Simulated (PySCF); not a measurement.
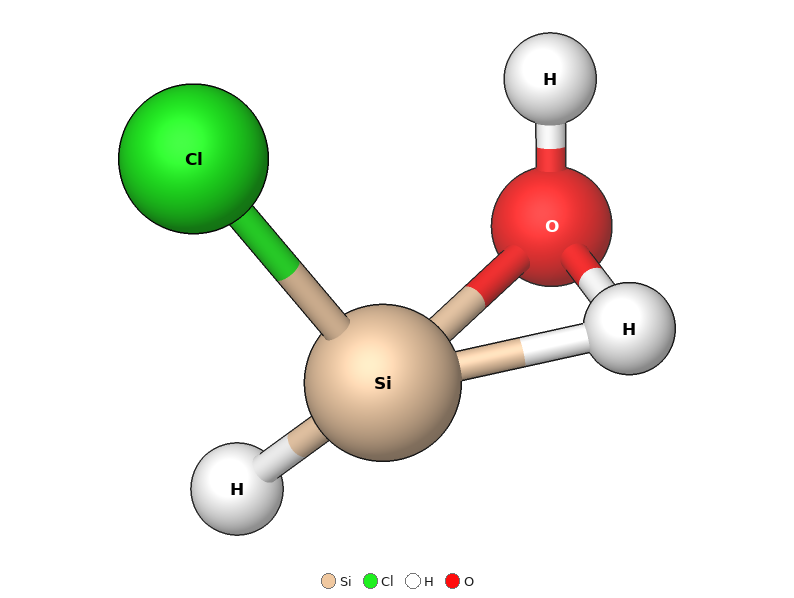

Computed geometry: PBE0-D4/def2-TZVP saddle-point search. Method: RHF-CCSD(T), frozen core/def2-SVP, density fitting (PySCF 2.14.0).

Give the T1 diagnostic at this level.

0.014.

Cost: a run of the CCSD(T)/def2-SVP calculation behind this (6 atoms in its input) needed 4 s of wall time on 4 threads of Intel Xeon Platinum 8488C. The host was shared with other jobs, which can slow a run.
